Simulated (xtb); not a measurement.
## Run report: CH4OSi, geometry relaxation (part 1 of 2)

- system: CH4OSi
- method: GFN2-xTB (xtb 6.7.1)

The geometry comes from this level: GFN2-xTB.

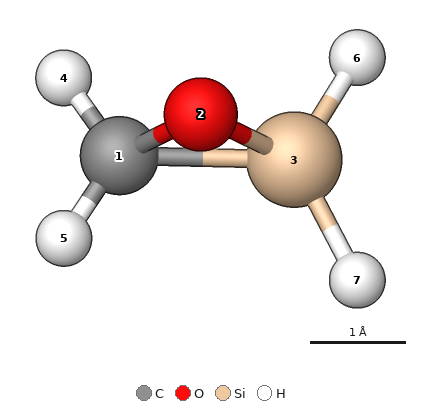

The input geometry (ball-and-stick view, seen at a tilt; atoms are numbered from 1 in the order of the input). Bond lengths as drawn: C–H 1.08 Å, C–O 1.47 Å, C–Si 1.84 Å, H–Si 1.45 Å and O–Si 1.64 Å.

Key numbers:

- outcome: converged
- electrons treated: 18
- total energy: −9.958505 hartree
- dispersion energy: −0.002780 hartree
- basis functions: 22
- HOMO: −10.34 eV
- LUMO: −5.77 eV
- zero-point energy: 0.045879 hartree
- dipole moment: 2.31 D
- wavenumbers, lowest and highest: 417 and 3058 cm⁻¹
- hardware: 1 thread of Intel Xeon @ 2.90GHz (Ice Lake), 192 GiB of memory available, shared host
- peak memory: 0.075 GiB

Input (start.xyz):
```
7
CH4OSi
C     -0.56546000    -0.26779000    -0.69337000
O     -0.02457000    -1.10877000     0.38134000
Si     0.54613000     0.41082000     0.61290000
H     -1.64192000    -0.19199000    -0.63540000
H     -0.20000000    -0.57429000    -1.66300000
H     -0.05692000     1.13336000     1.71217000
H      1.94273000     0.59867000     0.28537000
```

Command:
```bash
xtb start.xyz --ohess tight --chrg 0 > run.log 2> xtb.err
```

The program's output:
```
* xtb version 6.7.1
   ID    Z sym.   atoms
    1    6 C      1
    2    8 O      2
    3   14 Si     3
    4    1 H      4-7

           -------------------------------------------------
          |                Calculation Setup                |
           -------------------------------------------------

          program call               : xtb start.xyz --ohess tight --chrg 0
          coordinate file            : start.xyz
          omp threads                :                     1

           -------------------------------------------------
          |                 G F N 2 - x T B                 |
           -------------------------------------------------

      * Hamiltonian:
        H0-scaling (s, p, d)           1.850000    2.230000    2.230000
        zeta-weighting                 0.500000
      * Dispersion:
        s8                             2.700000
        a1                             0.520000
        a2                             5.000000
        s9                             5.000000
      * Repulsion:
        kExp                           1.500000    1.000000
        rExp                           1.000000
      * Coulomb:
        alpha                          2.000000
        third order                    shell-resolved
        anisotropic                    true
        a3                             3.000000
        a5                             4.000000
        cn-shift                       1.200000
        cn-exp                         4.000000
        max-rad                        5.000000

          ...................................................
          :                      SETUP                      :
          :.................................................:
          :  # basis functions                  22          :
          :  # atomic orbitals                  21          :
          :  # shells                           11          :
          :  # electrons                        18          :
          :  max. iterations                   250          :
          :  Hamiltonian                  GFN2-xTB          :
          :  restarted?                      false          :
          :  GBSA solvation                  false          :
          :  PC potential                    false          :
          :  electronic temp.          300.0000000     K    :
          :  accuracy                    1.0000000          :
          :  -> integral cutoff          0.2500000E+02      :
          :  -> integral neglect         0.1000000E-07      :
          :  -> SCF convergence          0.1000000E-05 Eh   :
          :  -> wf. convergence          0.1000000E-03 e    :
          :  Broyden damping             0.4000000          :
          :  net charge                          0          :
          :  unpaired electrons                  0          :
          ...................................................

 iter      E             dE          RMSdq      gap      omega  full diag
   1     -9.9714881 -0.997149E+01  0.711E+00    5.17       0.0  T
   2    -10.0387160 -0.672279E-01  0.311E+00    4.17       1.0  T
   3    -10.0400442 -0.132823E-02  0.276E+00    4.84       1.0  T
   4    -10.0489777 -0.893346E-02  0.663E-01    4.50       1.0  T
   5    -10.0494214 -0.443751E-03  0.512E-01    4.62       1.0  T
   6    -10.0496903 -0.268871E-03  0.111E-01    4.58       1.0  T
   7    -10.0497060 -0.157132E-04  0.310E-02    4.57       1.2  T
   8    -10.0497065 -0.503133E-06  0.167E-02    4.57       2.3  T
   9    -10.0497073 -0.753536E-06  0.802E-03    4.57       4.7  T
  10    -10.0497072  0.111595E-06  0.863E-03    4.57       4.4  T
  11    -10.0497074 -0.253925E-06  0.603E-04    4.57      62.6  T
  12    -10.0497074 -0.105446E-08  0.158E-04    4.57     239.2  T

   *** convergence criteria satisfied after 12 iterations ***

         #    Occupation            Energy/Eh            Energy/eV
      -------------------------------------------------------------
         1        2.0000           -0.7693144             -20.9341
       ...           ...                  ...                  ...
         3        2.0000           -0.5851651             -15.9232
         4        2.0000           -0.5158238             -14.0363
         5        2.0000           -0.5089521             -13.8493
         6        2.0000           -0.4813186             -13.0973
         7        2.0000           -0.4473868             -12.1740
         8        2.0000           -0.4208881             -11.4529
         9        2.0000           -0.3800510             -10.3417 (HOMO)
        10                         -0.2121392              -5.7726 (LUMO)
        11                         -0.1762235              -4.7953
        12                         -0.1210663              -3.2944
        13                         -0.1136034              -3.0913
        14                         -0.0567667              -1.5447
       ...                                ...                  ...
        21                          0.7930447              21.5798
      -------------------------------------------------------------
                  HL-Gap            0.1679118 Eh            4.5691 eV
             Fermi-level           -0.2960951 Eh           -8.0572 eV

 SCC (total)                   0 d,  0 h,  0 min,  0.003 sec
 SCC setup                      ...        0 min,  0.000 sec (  2.037%)
 Dispersion                     ...        0 min,  0.000 sec (  1.458%)
 classical contributions        ...        0 min,  0.000 sec (  0.443%)
 integral evaluation            ...        0 min,  0.000 sec ( 14.220%)
 iterations                     ...        0 min,  0.002 sec ( 55.677%)
 molecular gradient             ...        0 min,  0.001 sec ( 23.972%)
 printout                       ...        0 min,  0.000 sec (  1.882%)

         :::::::::::::::::::::::::::::::::::::::::::::::::::::
         ::                     SUMMARY                     ::
         :::::::::::::::::::::::::::::::::::::::::::::::::::::
         :: total energy              -9.958504891447 Eh    ::
         :: gradient norm              0.000488506539 Eh/a0 ::
         :: HOMO-LUMO gap              4.569112831165 eV    ::
         ::.................................................::
         :: SCC energy               -10.049707086540 Eh    ::
         :: -> isotropic ES            0.036630435333 Eh    ::
         :: -> anisotropic ES         -0.000675257160 Eh    ::
         :: -> anisotropic XC          0.002228600647 Eh    ::
         :: -> dispersion             -0.002779556155 Eh    ::
         :: repulsion energy           0.091202195093 Eh    ::
         :: add. restraining           0.000000000000 Eh    ::
         :: total charge               0.000000000000 e     ::
         :::::::::::::::::::::::::::::::::::::::::::::::::::::

      -----------------------------------------------------------
     |                   =====================                   |
     |                        A N C O P T                        |
     |                   =====================                   |
     |               Approximate Normal Coordinate               |
     |                Rational Function Optimizer                |
      -----------------------------------------------------------
      -----------------------------------------------------------
     |                   =====================                   |
     |                        A N C O P T                        |
     |                   =====================                   |
     |               Approximate Normal Coordinate               |
     |                Rational Function Optimizer                |
      -----------------------------------------------------------

          ...................................................
          :                      SETUP                      :
          :.................................................:
          :   optimization level             tight          :
          :   max. optcycles                   200          :
          :   ANC micro-cycles                  20          :
          :   degrees of freedom                15          :
          :.................................................:
          :   RF solver                   davidson          :
          :   write xtbopt.log                true          :
          :   linear?                        false          :
          :   energy convergence         0.1000000E-05 Eh   :
          :   grad. convergence          0.8000000E-03 Eh/α :
          :   maxmium RF displ.          1.0000000          :
          :   Hlow (freq-cutoff)         0.1000000E-01      :
          :   Hmax (freq-cutoff)         5.0000000          :
          :   S6 in model hess.         20.0000000          :
          ...................................................

generating ANC from exact Hessian ...
Using Lindh-Hessian (1995)
 Shifting diagonal of input Hessian by    0.0000000000000000
 Lowest  eigenvalues of input Hessian
    0.000000    0.000000    0.000000    0.000000    0.000000    0.000000
    0.014258    0.022460    0.029567    0.058569    0.093207    0.109424
    0.143458    0.148209    0.262798    0.422325    0.734471    0.820096
 Highest eigenvalues
    0.422325    0.734471    0.820096    1.178002    1.235221    1.769735

........................................................................
.............................. CYCLE    1 ..............................
........................................................................

 iter      E             dE          RMSdq      gap      omega  full diag
   1    -10.0497074 -0.100497E+02  0.197E-04    4.57       0.0  T
   2    -10.0497074 -0.640288E-10  0.109E-04    4.57     347.9  T
   3    -10.0497074 -0.657341E-10  0.362E-05    4.57    1043.6  T
     SCC iter.                  ...        0 min,  0.001 sec
     gradient                   ...        0 min,  0.001 sec
 * total energy  :    -9.9585049 Eh     change       -0.1247713E-09 Eh
   gradient norm :     0.0004876 Eh/α   predicted     0.0000000E+00 (-100.00%)
   displ. norm   :     0.0050407 α      lambda       -0.6914064E-06
   maximum displ.:     0.0043490 α      in ANC's #3, #2, #7, ...

   *** GEOMETRY OPTIMIZATION CONVERGED AFTER 1 ITERATIONS ***

------------------------------------------------------------------------
 total energy gain   :        -0.0000000 Eh       -0.0000 kcal/mol
 total RMSD          :         0.0000000 a0        0.0000 Å
 total power (kW/mol):        -0.0000003 (step)   -0.0001 (real)
------------------------------------------------------------------------

 ANCopt (total)                0 d,  0 h,  0 min,  0.002 sec
 optimizer setup                ...        0 min,  0.000 sec (  4.978%)
 model hessian                  ...        0 min,  0.000 sec (  7.990%)
 ANC generation                 ...        0 min,  0.000 sec (  2.652%)
 coordinate transformation      ...        0 min,  0.000 sec (  0.423%)
 single point calculation       ...        0 min,  0.002 sec ( 76.412%)
 optimization log               ...        0 min,  0.000 sec (  2.012%)
 hessian update                 ...        0 min,  0.000 sec (  0.031%)
 rational function              ...        0 min,  0.000 sec (  3.161%)

================
 final structure:
================
7
 xtb: 6.7.1
C           -0.56546000000000       -0.26779000000000       -0.69337000000000
O           -0.02457000000000       -1.10877000000000        0.38134000000000
Si           0.54613000000000        0.41082000000000        0.61290000000000
H           -1.64192000000000       -0.19199000000000       -0.63540000000000
H           -0.20000000000000       -0.57429000000000       -1.66300000000000
H           -0.05692000000000        1.13336000000000        1.71217000000000
H            1.94273000000000        0.59867000000000        0.28537000000000

 Bond Distances (Angstroems)
 ---------------------------
C1-O2=1.4679         C1-Si3=1.8446        C1-H4=1.0807         C1-H5=1.0806         O2-C1=1.4679         O2-Si3=1.6397
Si3-C1=1.8446        Si3-O2=1.6397        Si3-H6=1.4471        Si3-H7=1.4467        H4-C1=1.0807         H5-C1=1.0806
H6-Si3=1.4471        H7-Si3=1.4467
 C  H  Rav=1.0806 sigma=0.0000  Rmin=1.0806  Rmax=1.0807     2
 O  C  Rav=1.4679 sigma=0.0000  Rmin=1.4679  Rmax=1.4679     1
 Si H  Rav=1.4469 sigma=0.0002  Rmin=1.4467  Rmax=1.4471     2
 Si C  Rav=1.8446 sigma=0.0000  Rmin=1.8446  Rmax=1.8446     1
 Si O  Rav=1.6397 sigma=0.0000  Rmin=1.6397  Rmax=1.6397     1

 selected bond angles (degree)
 --------------------
Si3-C1-O2= 58.01               H4-C1-O2=111.59                H4-C1-Si3=122.44               H5-C1-O2=111.71
H5-C1-Si3=122.41               H5-C1-H4=113.89                Si3-O2-C1= 72.58               O2-Si3-C1= 49.40
H6-Si3-C1=118.07               H6-Si3-O2=115.15               H7-Si3-C1=117.98               H7-Si3-O2=115.11
H7-Si3-H6=120.63

 selected dihedral angles (degree)
 ---------------------------------
Si3-O2-C1-H4=244.34           Si3-O2-C1-H5=115.57           O2-Si3-C1-H4= 96.72           O2-Si3-C1-H5=263.11
H6-Si3-C1-O2=259.79           H6-Si3-C1-H4=356.51           H6-Si3-C1-H5=162.90           H7-Si3-C1-O2=100.23
H7-Si3-C1-H4=196.95           H7-Si3-C1-H5=  3.34           H6-Si3-O2-C1=106.39           H7-Si3-O2-C1=253.69
           -------------------------------------------------
          |                Final Singlepoint                |
           -------------------------------------------------

          ...................................................
          :                      SETUP                      :
          :.................................................:
          :  # basis functions                  22          :
          :  # atomic orbitals                  21          :
          :  # shells                           11          :
          :  # electrons                        18          :
          :  max. iterations                   250          :
          :  Hamiltonian                  GFN2-xTB          :
          :  restarted?                      false          :
          :  GBSA solvation                  false          :
          :  PC potential                    false          :
          :  electronic temp.          300.0000000     K    :
          :  accuracy                    1.0000000          :
          :  -> integral cutoff          0.2500000E+02      :
          :  -> integral neglect         0.1000000E-07      :
          :  -> SCF convergence          0.1000000E-05 Eh   :
          :  -> wf. convergence          0.1000000E-03 e    :
          :  Broyden damping             0.4000000          :
          :  net charge                          0          :
          :  unpaired electrons                  0          :
          ...................................................
```

Time and hardware: the xtb run behind this (7 atoms in its input) took 0.11 s (wall time) on one thread of Intel Xeon Platinum 8375C (Ice Lake). The machine was shared with other jobs, which can slow a run.
